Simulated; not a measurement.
# MP2/aug-cc-pVDZ run of CH3NS (thioformamide)

What is the electronic atomisation energy of CH3NS (thioformamide) at MP2/aug-cc-pVDZ? 

The results are computed with an electronic-structure code.

68 further runs of the same task are left out: 68 set aside as unsound or not needed.

## 1. The system as given

CH3NS: 6 atoms, total charge 0, spin state singlet. As SMILES, `NC=S`. Geometry: relaxed at PBE0-D4/def2-TZVP. This is one conformer, not always the lowest.

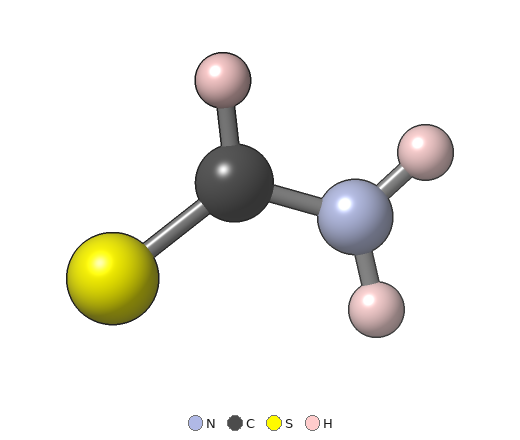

The structure, seen from a chosen angle (nitrogen light blue, carbon dark grey, sulfur yellow, hydrogen pink).

## 2. A single-point energy at MP2/aug-cc-pVDZ

The input, input.yaml:

```yaml
crystal:
  periodic: [false, false, false]
  atoms:
    - {symbol: "N", position_ang: [-0.636300, -0.048520, -0.353380]}
    - {symbol: C, position_ang: [0.513110, 0.141070, 0.297200]}
    - {symbol: S, position_ang: [1.569440, -1.020450, 0.735440]}
    - {symbol: H, position_ang: [-0.905950, -0.983900, -0.612500]}
    - {symbol: H, position_ang: [-1.239950, 0.718840, -0.591650]}
    - {symbol: H, position_ang: [0.699650, 1.192950, 0.524900]}
basis:
  gaussian: {orbitals: aug-cc-pVDZ}
correlation: {method: mp2, frozen_orbitals: {C: 1, H: 0, "N": 1, S: 5}}
accuracy: high
```

Started as:

```sh
$ dft run input.yaml --threads 1 --pin off --max-ram 3480MiB --events-out events.jsonl --progress --plain --runs-dir runs
```

Standard output:

```text
Warning: RAYON_NUM_THREADS=1 ignored (pool sized by the plan → 1); use --threads N
Functional definition: HF
  name "HF"
  exchange = exact_x
  correlation = 0
1971 factors; integrals over basis functions are off by at most 3.6e-9 eV
mean field evaluation 1: about -13375.5336 eV, gradient 2.6e1 eV
mean field evaluation 2: about -13375.5351 eV, gradient 2.6e1 eV
mean field evaluation 4: about -13377.2963 eV, gradient 3.2e0 eV
mean field evaluation 8: about -13377.3318 eV, gradient 6.0e-5 eV
mean field -13377.33181772 eV, -491.6078768200 hartree, gradient 1.8e-8 eV, S^2 0.000000; 0 other end points of the search recorded, 0 dependent functions left out
7 core orbitals not correlated: weight in the atoms' cores, before any rotation towards them, 1.000 or more for the frozen orbitals, at most 0.000 for the correlated occupied ones
reference -13377.33181772 eV, -491.6078768200 hartree; 9, 9 occupied and 84, 84 virtual orbitals, 1971 factors
second order -12.40212186 eV of doubles, -0.00000000 eV of singles
Total energy: -13389.73393958 eV, -492.0636463918 hartree
```

Wall time 2.9 s (1 thread of Arm Neoverse V2, shared host); peak memory 0.25 GiB.

## 3. The C atom, same level

The input, run.yaml:

```yaml
crystal:
  periodic: [false, false, false]
  atoms:
    - symbol: C
      position_ang: [0.000000, 0.000000, 0.000000]
basis:
  gaussian: {orbitals: aug-cc-pVDZ}
magnetization: {spin_polarized: true, initial_magnetization: 2}
correlation: {method: mp2, frozen_orbitals: {C: 1}}
accuracy: high
```

Run the same way, it converges to -37.74146 Eh (log not shown).

## 4. The H atom: a single-point energy at UHF/aug-cc-pVDZ

The input, input.yaml:

```yaml
crystal:
  periodic: [false, false, false]
  atoms:
    - {symbol: H, position_ang: [0.000000, 0.000000, 0.000000]}
basis:
  gaussian:
    orbitals: aug-cc-pVDZ
magnetization:
  spin_polarized: true
  initial_magnetization: 1
hamiltonian:
  xc: hf
accuracy: high
```

Started as:

```sh
$ dft run input.yaml --threads 1 --pin off --max-ram 3480MiB --events-out events.jsonl --progress --plain --runs-dir runs
```

Standard output:

```text
Warning: RAYON_NUM_THREADS=1 ignored (pool sized by the plan → 1); use --threads N
[... 4 set-up lines as earlier in the session ...]
42 factors; integrals over basis functions are off by at most 4.4e-8 eV
mean field evaluation 1: about -13.5311 eV, gradient 1.8e0 eV
mean field evaluation 2: about -13.5311 eV, gradient 1.8e0 eV
mean field evaluation 4: about -13.5876 eV, gradient 9.7e-3 eV
mean field evaluation 8: about -13.5876 eV, gradient 2.3e-12 eV
mean field -13.58757892 eV, -0.4993343154 hartree, gradient 5.4e-8 eV, S^2 0.750000; 0 other end points of the search recorded, 0 dependent functions left out
reference -13.58757892 eV, -0.4993343154 hartree; 1, 0 occupied and 8, 9 virtual orbitals, 42 factors
Total energy: -13.58757892 eV, -0.4993343154 hartree
```

Wall time 0.04 s (1 thread of Arm Neoverse V2, shared host).

## 5. The N atom

The input, input.yaml:

```yaml
crystal:
  periodic: [false, false, false]
  atoms:
    - symbol: "N"
      position_ang: [0.000000, 0.000000, 0.000000]
basis:
  gaussian:
    orbitals: aug-cc-pVDZ
magnetization:
  spin_polarized: true
  initial_magnetization: 3
correlation:
  method: mp2
  frozen_orbitals: {"N": 1}
accuracy: high
```

Started as:

```sh
$ dft run input.yaml --threads 1 --pin off --max-ram 3480MiB --events-out events.jsonl --progress --plain --runs-dir runs
```

Standard output:

```text
Warning: RAYON_NUM_THREADS=1 ignored (pool sized by the plan → 1); use --threads N
[... 4 set-up lines as earlier in the session ...]
194 factors; integrals over basis functions are off by at most 2.5e-9 eV
mean field evaluation 1: about -1480.0088 eV, gradient 4.1e0 eV
mean field evaluation 2: about -1480.0106 eV, gradient 4.0e0 eV
mean field evaluation 4: about -1480.1141 eV, gradient 1.1e-1 eV
mean field evaluation 8: about -1480.1139 eV, gradient 5.8e-5 eV
mean field -1480.11392236 eV, -54.3931833896 hartree, gradient 9.3e-9 eV, S^2 3.757072; 0 other end points of the search recorded, 0 dependent functions left out
1 core orbitals not correlated: weight in the atoms' cores, before any rotation towards them, 1.000 or more for the frozen orbitals, at most 0.000 for the correlated occupied ones
reference -1480.11392236 eV, -54.3931833896 hartree; 4, 1 occupied and 18, 21 virtual orbitals, 194 factors
second order -2.04058717 eV of doubles, -0.00000000 eV of singles
Total energy: -1482.15450954 eV, -54.4681735851 hartree
```

It took 0.06 s on 1 thread of Arm Neoverse V2, shared host.

## 6. The S atom at the same level

The input, input.yaml:

```yaml
crystal:
  periodic: [false, false, false]
  atoms:
    - symbol: S
      position_ang: [0.000000, 0.000000, 0.000000]
basis:
  gaussian:
    orbitals: aug-cc-pVDZ
magnetization:
  spin_polarized: true
  initial_magnetization: 2
correlation:
  method: mp2
  frozen_orbitals: {S: 5}
accuracy: high
```

Run the same way, it converges to -397.58862 Eh (log not shown).

## 7. Outcome

Level: MP2/aug-cc-pVDZ, 7 core orbitals frozen.

| quantity | value |
| --- | --- |
| molecule: total energy | -492.06365 Eh |
| molecule: correlation energy (7 core orbitals frozen) | -455.8 mEh |
| C atom: total energy | -37.74146 Eh |
| C atom: correlation energy (1 core orbital frozen) | -53.7 mEh |
| C atom: ⟨S²⟩ of the reference determinant | 2.010 |
| H atom: total energy | -0.49933 Eh |
| H atom: ⟨S²⟩ | 0.750 |
| N atom: total energy | -54.46817 Eh |
| N atom: correlation energy (1 core orbital frozen) | -75.0 mEh |
| N atom: ⟨S²⟩ of the reference determinant | 3.757 |
| S atom: total energy | -397.58862 Eh |
| S atom: correlation energy (5 core orbitals frozen) | -89.9 mEh |
| S atom: ⟨S²⟩ of the reference determinant | 2.009 |
| electronic atomisation energy | 20.882 eV |

In words: Taking the molecule apart into free atoms costs 20.88 eV (2015 kJ/mol), before zero-point energy and without spin-orbit coupling.
